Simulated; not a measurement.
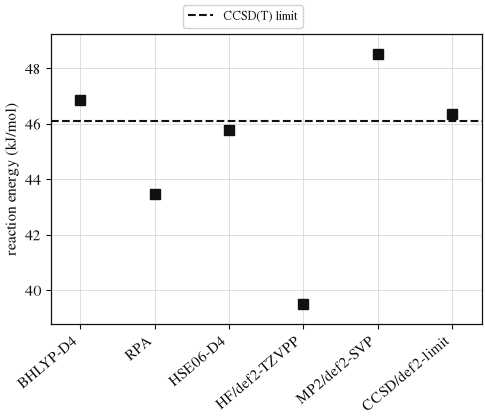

Electronic reaction energy of CH₆ClNSi (NC[SiH2]Cl) + H₂S (S) → CH₅NS (NCS) + SiH₃Cl ([SiH3]Cl) (SMILES in brackets) at several levels (functionals in def2-TZVPP unless a basis is named), isolated molecules at PBE0-D4 triple-zeta geometries, minima by their frequencies, no zero-point or thermal terms. The line is frozen-core CCSD(T) at the basis limit (MP2 extrapolated from triple and quadruple zeta, plus CCSD(T) less MP2 in a smaller set). RPA holds a correlation term that converges slowly with the basis, so part of the distance to the limit is basis error. The distance of MP2/def2-SVP to the limit includes basis error.

Question: Which level comes closest to the line (CCSD(T) limit), and which misses most?

Answer: Closest CCSD/def2-limit (46.4 kJ/mol), against 46.1 kJ/mol; farthest HF/def2-TZVPP (39.5 kJ/mol).

Question: Give the values.

Answer:
| level | kJ/mol | less CCSD(T) limit |
| --- | --- | --- |
| BHLYP-D4 | 46.9 | 0.8 |
| RPA | 43.5 | −2.6 |
| HSE06-D4 | 45.8 | −0.3 |
| HF/def2-TZVPP | 39.5 | −6.6 |
| MP2/def2-SVP | 48.5 | 2.4 |
| CCSD/def2-limit | 46.4 | 0.3 |
| CCSD(T) limit | 46.1 | 0.0 |

Known limits of this run: one conformer of each flexible molecule.
